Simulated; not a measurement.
# Single-point calculation, with input and output: Ga₂AsN

- system: Ga₂AsN (4 atoms in the cell)
- method: DFT, r2SCAN, plane waves, PAW

The structure was built on a prototype by a generator; it need not be a known phase. The geometry comes from this level: r2SCAN.

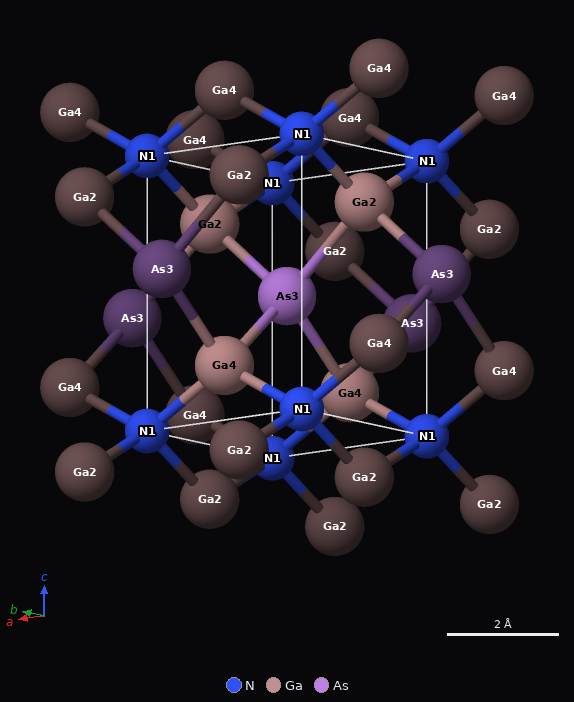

**Figure 1.** The input geometry (ball-and-stick view of the cell of the calculation, seen at an oblique angle; neighbours outside the cell are drawn fainter; atoms are numbered from 1 in the order of the input).

### Input file
```yaml
crystal:
  lattice:
    - [3.6039325786, 0.0, 0.0]
    - [0.0, 3.6039325786, 0.0]
    - [0.0, 0.0, 5.0637693055]
  atoms:
    - { symbol: "N", position: [0.0, 0.0, 0.0] }
    - { symbol: Ga, position: [0.0, 0.5, 0.801627616] }
    - { symbol: As, position: [0.5, 0.5, 0.5] }
    - { symbol: Ga, position: [0.5, 0.0, 0.198372384] }
kpoints:
  mp_grid: { grid: [6, 6, 4] }
hamiltonian:
  xc: r2scan
scf:
  occupations: { method: fermi_dirac, width: 0.02 }
  n_extra_bands: 5
  n_bands: 12
output:
  forces: true
  stress: true
  eigenvalues: true
```

Launched with:
```bash
dft run input.yaml --threads 4 --pin off --max-ram 3686MiB --backend cpu --events-out ev --progress --plain --runs-dir out
```

### Output
```
Error: YAML parse error: error: line 18 column 3: unknown field `n_bands`, expected one of max_iter, algorithm, n_extra_bands, self_checks, convergence, lower_state_search, omitted_lower_state_checks, lower_solution_reach, mixing, occupations, eigensolver, initial_density, exx
  --> <input>:18:3
   |
16 |   occupations: { method: fermi_dirac, width: 0.02 }
17 |   n_extra_bands: 5
18 |   n_bands: 12
   |   ^ unknown field `n_bands`, expected one of max_iter, algorithm, n_extra_bands, self_checks, convergence, lower_state_search, omitted_lower_state_checks, lower_solution_reach, mixing, occupations, eigensolver, initial_density, exx
19 | output:
20 |   forces: true
   |
```

### What the run reported

- outcome: refused by the program
- space group (tolerance 0.01 Å): P-4m2 (115)
- hardware: 4 threads of Arm Neoverse V2, 112 GiB of memory available, shared host

Some settings of this run were drawn to be unusual or wrong. The program refused the input: “YAML parse error: error: line 18 column 3: unknown field `n_bands`, expected one of max_iter, algorithm, n_extra_bands, self_checks, convergence, lower_state_search, omitted_lower_state_checks, lower_solution_reach, mixing, occupations, eigensolver, initial_density, exx --> <input>:18:3 | 16 | occupations: { method: …”

Cost: the run behind this (4 atoms in its input) lasted 0.02 s of wall time on 4 threads of Arm Neoverse V2. The machine was shared, so the time is rough. The program was a development build.
